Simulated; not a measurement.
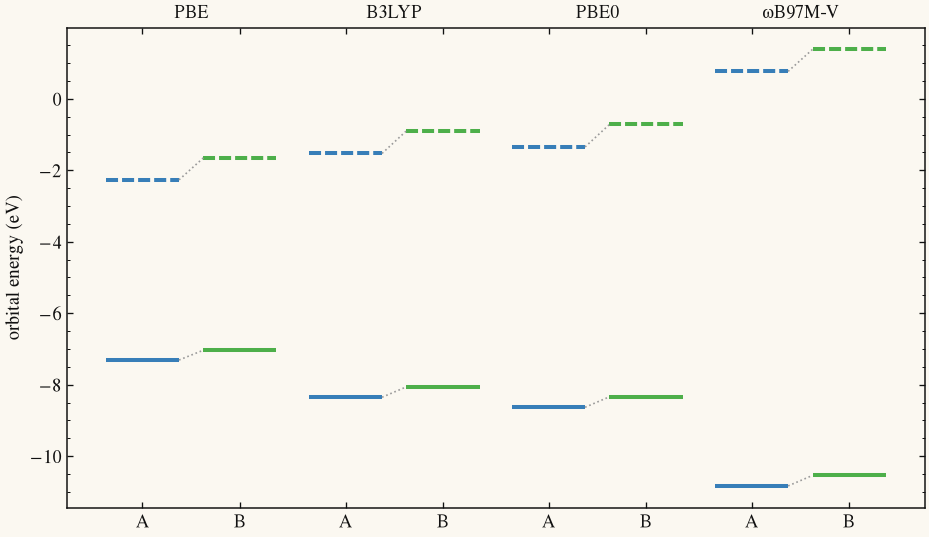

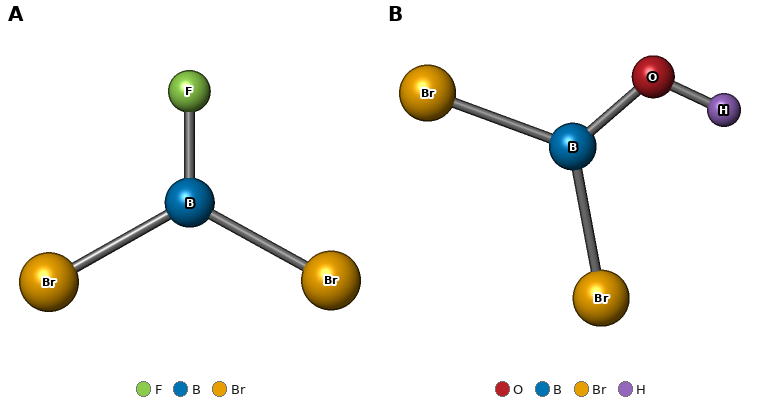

One change: A, BBr₂F (SMILES FB(Br)Br), becomes B, BHOBr₂ (SMILES OB(Br)Br). F on B is replaced by OH. HOMO (solid) and LUMO (dashed) computed in def2-TZVPP at PBE0-D4/def2-TZVP geometries, both minima by their frequencies, gas phase. Empty levels above zero depend strongly on the basis.

**What does the change do to HOMO and LUMO?**

PBE: the HOMO rises by 0.28 eV, the LUMO rises by 0.61 eV, and the separation goes from 5.04 to 5.38 eV. B3LYP: the HOMO rises by 0.29 eV, the LUMO rises by 0.63 eV, and the separation goes from 6.82 to 7.16 eV. PBE0: the HOMO rises by 0.29 eV, the LUMO rises by 0.63 eV, and the separation goes from 7.29 to 7.62 eV. ωB97M-V: the HOMO rises by 0.29 eV, the LUMO rises by 0.61 eV, and the separation goes from 11.60 to 11.92 eV.

**Do the functionals agree on the effect?**

They agree on the direction for both levels; the HOMO shift lies between 0.28 and 0.29 eV and the LUMO shift between 0.61 and 0.63 eV, while the separations themselves differ by up to 6.6 eV between functionals.
